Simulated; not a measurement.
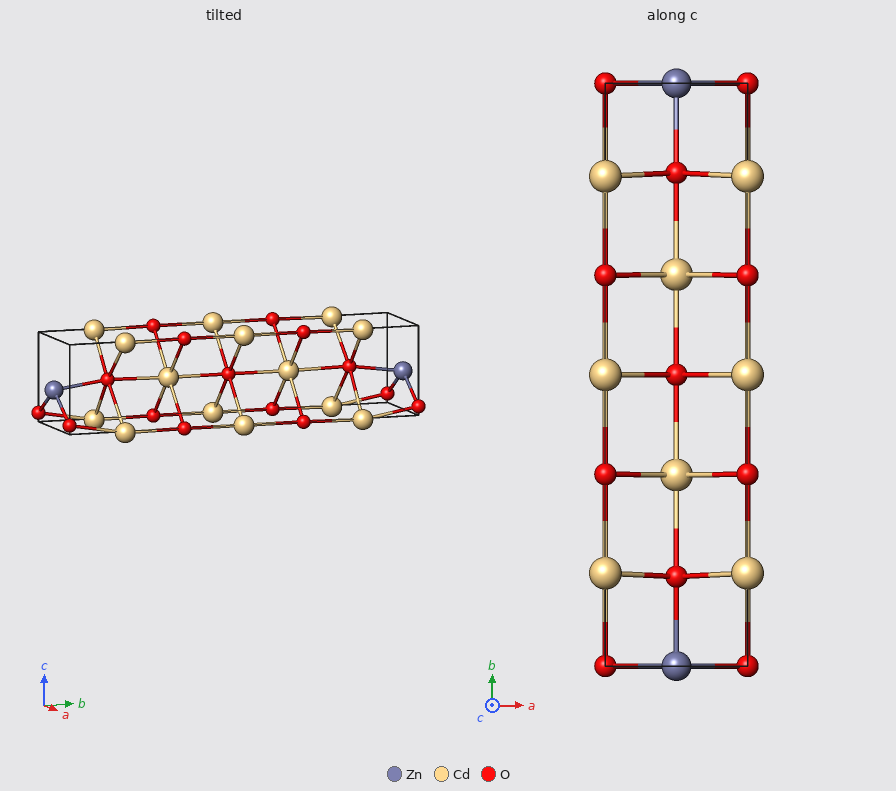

Drawn in the ball-and-stick manner and seen slightly off an axis and along the c axis. Thin lines show the conventional unit cell, with boundary atoms drawn in all their periodic places.

ZnCd5O6, space group Pmm2 (No. 25), a = 3.380 Å, b = 13.856 Å, c = 3.388 Å, α = 90.00°, β = 90.00°, γ = 90.00°. The structure was taken from a structure type filled with these elements by a generator (whether the compound takes this form wasn't checked). Earlier steps of the study, as a rule a relaxation of our own, may have changed the cell and positions, so they can lie some per cent off the listed ones. It went into a calculation with the program.

This one geometry was computed with an electronic-structure code (DFT, plane waves, PAW) at three levels of theory: PBE, LDA and r2SCAN.

### Which level gives the highest pressure at this volume, and what does that say about its equilibrium volume?

Highest: PBE (0.0 GPa), which points to the largest equilibrium volume. Lowest, with the smallest volume: LDA (-11.4 GPa). Levels within 0.5 GPa of each other can't be told apart.

### How does the band gap change with the level of theory?

All levels give a metal, though semilocal functionals underestimate gaps and can close a small one.

### Collect the results in a table.

| level | cutoff (eV) | k-mesh of the run's cell | gap (eV) | pressure (GPa) |
| --- | --- | --- | --- | --- |
| PBE | 420 | 12×4×12 | metal | 0.0 |
| LDA | 420 | 12×4×12 | metal | -11.4 |
| r2SCAN | 500 | 12×4×12 | metal | -5.4 |

Gaps are taken on the k-mesh, the band path or extra points of each run.

Wall times with 12 atoms in the input: PBE single point, 2 min; LDA single point, 2.4 min; r2SCAN single point, 3.1 min. They ran on 4 threads of Intel Xeon 6975P-C (Granite Rapids). Launch command: `dft run input.yaml --threads 4 --pin off --max-ram 8192MiB --backend cpu --events-out ev --progress --plain --runs-dir out`. The times give a sense of scale, and aren't a controlled comparison. The hosts were shared, and the program was a development build.
